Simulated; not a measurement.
# InP: band edges and thermopower

InP (space group P6₃mc, No. 186); a = 4.136 Å and c = 6.784 Å. The bands were computed in Quantum ESPRESSO with PBEsol on 18 × 18 × 8 k-points. Transport follows from them with one relaxation time τ for all states and with bands that stay as they are when carriers are added.

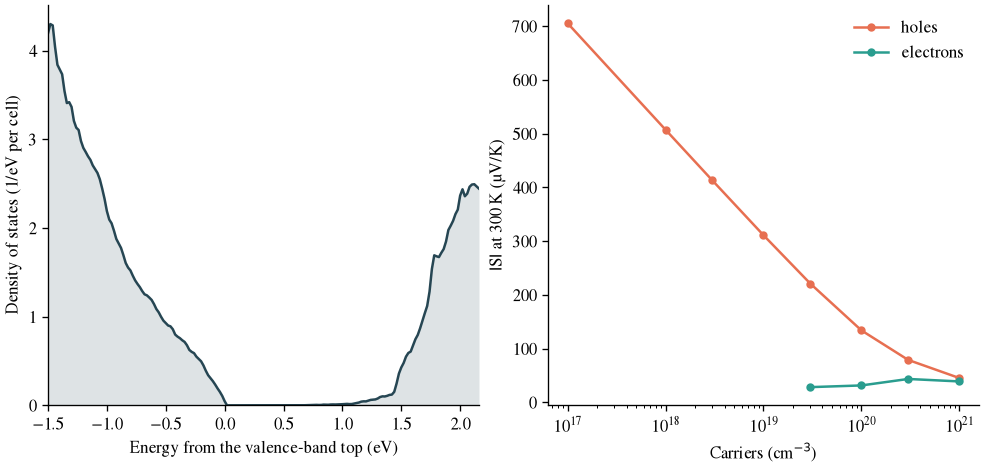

The computed gap is 0.67 eV; gaps from PBEsol are as a rule too small. Within 0.3 eV of the edges of the gap the cell has 0.11 states below and 0.0017 above, both spins counted. Where an edge holds more states, the same number of carriers leaves the Fermi level further out of the band, so |S| is larger for holes: 134 against 31 µV/K for electrons at 10²⁰ cm⁻³. Points that the mesh of k-points doesn't resolve are missing. The bands have no spin–orbit coupling, which in a crystal with In shifts and splits the band edges somewhat. InP usually takes another structure.

Measured cost of this study's runs, whether or not they are used above (Quantum ESPRESSO's pw.x, PBEsol, InP, 4 atoms, cutoff 40 Ry), all on 4 MPI ranks of Intel Xeon Platinum 8559C (Emerald Rapids), shared host:

| run | k-mesh | dense mesh | runs | wall time |
| --- | --- | --- | --- | --- |
| SCF | 6×6×4 | – | 2 | 7 to 10 s each |
| cell relaxation | 6×6×4 | – | 1 | 58 s |
| states at fixed density | 18×18×8 | 18×18×8 | 1 | 39 s |
| bands at fixed density | – | – | 3 | 5.5 to 30 s each |

Each time is that of one step. Some steps read the files of earlier runs, which need not all be listed here.

[This study's Quantum ESPRESSO runs used version 7.5.]
